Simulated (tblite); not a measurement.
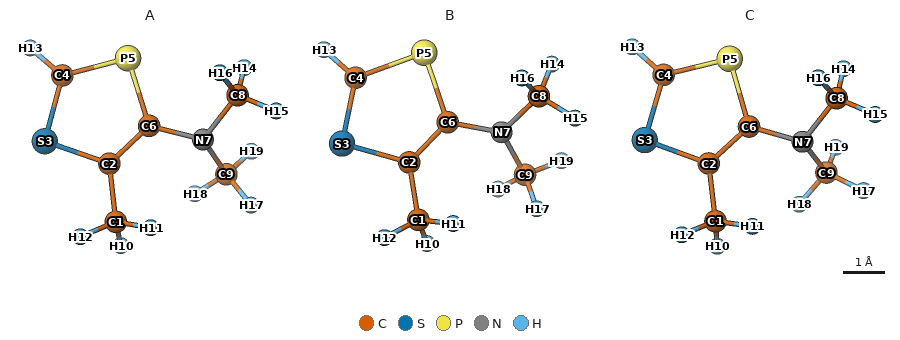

3 geometries from one relaxation of C$_{6}$H$_{10}$NPS, in shuffled order. The picture is a ball-and-stick view, seen face on.

These are results of GFN2-xTB geometry optimisation, gas phase in tblite, not measurements. 

Q: Put them in the order of the run, from the start to the converged end.

A: B, A, C. They are steps 0, 45, 118, at +52.1 kJ/mol, +3.46 kJ/mol relative to the last. H17 moves most after the best rigid fit: 0.85 Å. Largest moves by element: H 0.85 Å, N 0.38 Å, C 0.22 Å, P 0.20 Å, S 0.17 Å. Among the contacts that change: C4–P5 1.823 → 1.698 Å, P5–C6 1.855 → 1.796 Å, C6–N7 1.367 → 1.405 Å, C2–C6 1.400 → 1.367 Å. Bond angles that change, for instance: C6–N7–C8 121.7° → 113.8°, C6–N7–C9 121.3° → 114.5°, P5–C4–H13 118.2° → 124.6°. Over 118 geometry steps the energy falls by 52.1 kJ/mol.

Time and hardware: the GFN2-xTB geometry optimisation behind this (19 atoms in its input) took 0.79 s of wall time on one thread of Arm Neoverse V2, with a peak memory of 0.24 GiB. The host was shared, so the time is rough.
